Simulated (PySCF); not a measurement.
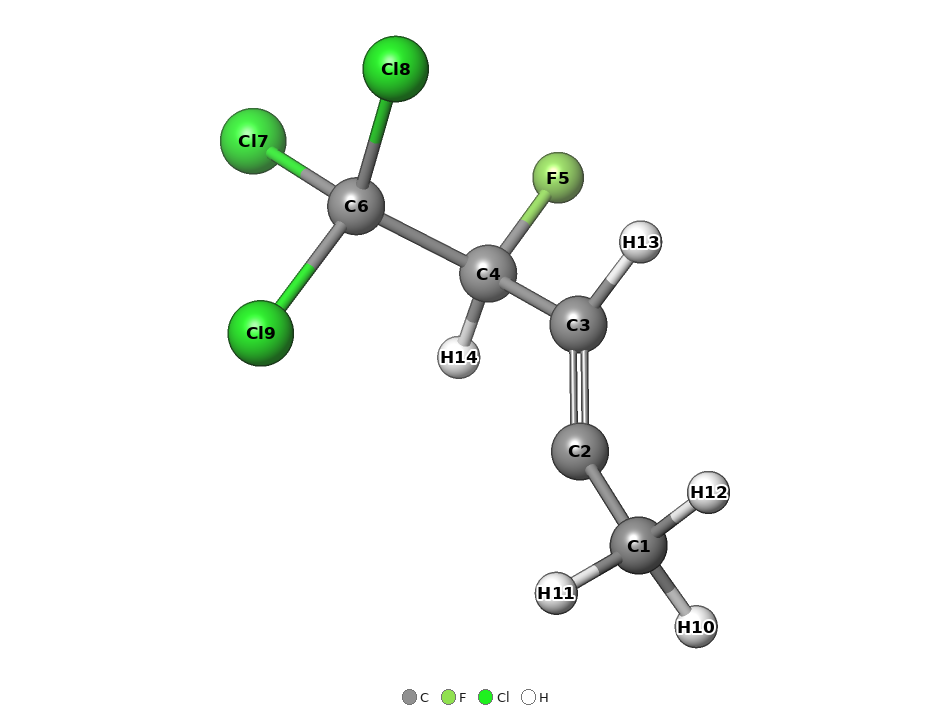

Charge 0, doublet. The computed structure is the end point of a GFN2-xTB optimisation. No frequency run is at hand to confirm it as a minimum. Computed with UKS B3LYP, pcH-1 on C Cl F H, non-relativistic (PySCF 2.14.0). Fermi-contact and spin-dipolar terms alone, no spin-orbit part.

Question: Which nucleus has the largest dipolar (anisotropic) hyperfine coupling?

Answer: 13C at C2: principal values −82.9, −62.8, 145.7 MHz.

List the isotropic and dipolar parts for the nuclei with the largest dipolar parts, one of each equivalent set.

```
atom  isotope  a_iso (MHz)   dipolar part (MHz)
  C2      13C        254.3  −82.9, −62.8, 145.7
  C3      13C        −14.4     −18.0, 0.9, 17.1
  F5      19F         −7.0     −7.9, −4.5, 12.4
 H11       1H         33.7     −6.6, −5.4, 12.0
 H10       1H         25.3     −6.5, −5.2, 11.7
  C4      13C         59.7      −4.8, −4.5, 9.3
  C1      13C         10.4      −4.2, −4.0, 8.3
 H14       1H         −5.6      −5.8, −2.2, 8.0
```

Run time: the PySCF run behind this (14 atoms in its input) took 2.7 min of wall time on one thread of Arm Neoverse V2, with a peak memory of 1.2 GiB. The host was shared with other jobs.
